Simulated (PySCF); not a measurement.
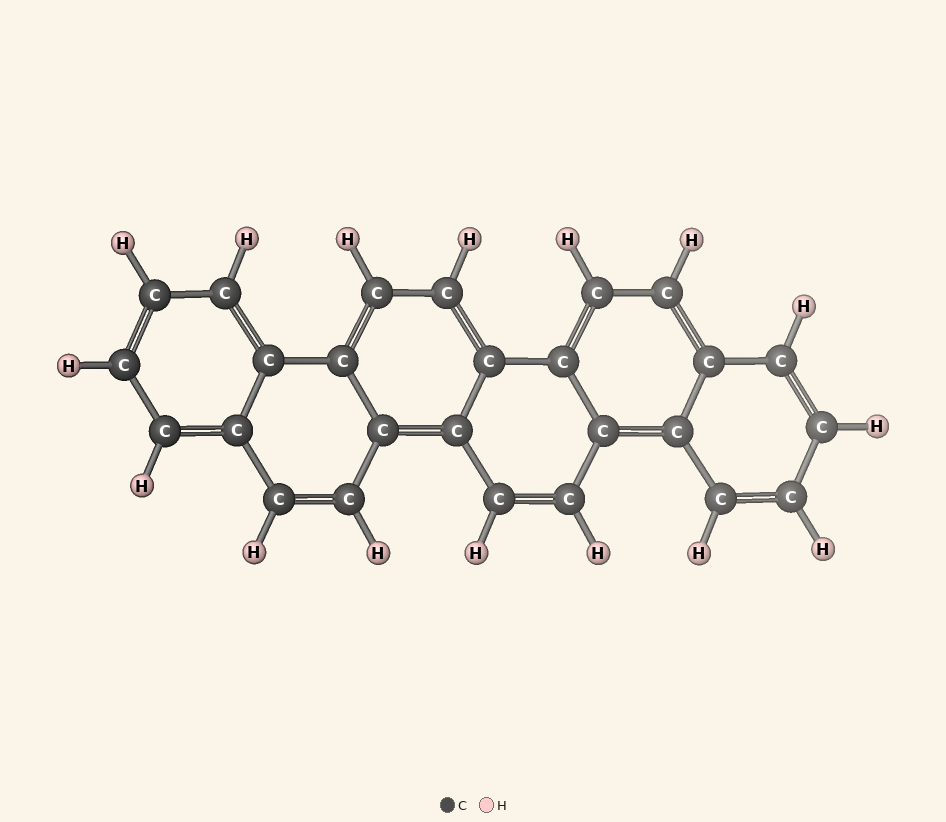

Orthographic view. Distant atoms are faded towards the background colour. Computed geometry: GFN2-xTB optimisation. No frequency run is at hand to confirm it as a minimum.

> Give the standard InChI.

InChI=1S/C26H16/c1-3-7-19-17(5-1)9-11-23-21(19)13-15-26-24-12-10-18-6-2-4-8-20(18)22(24)14-16-25(23)26/h1-16H

Cost: the run behind this (42 atoms in its input) took 3 min on 2 threads of Arm Neoverse V1, with a peak memory of 1.4 GiB. The host was shared with other jobs, which can slow a run.
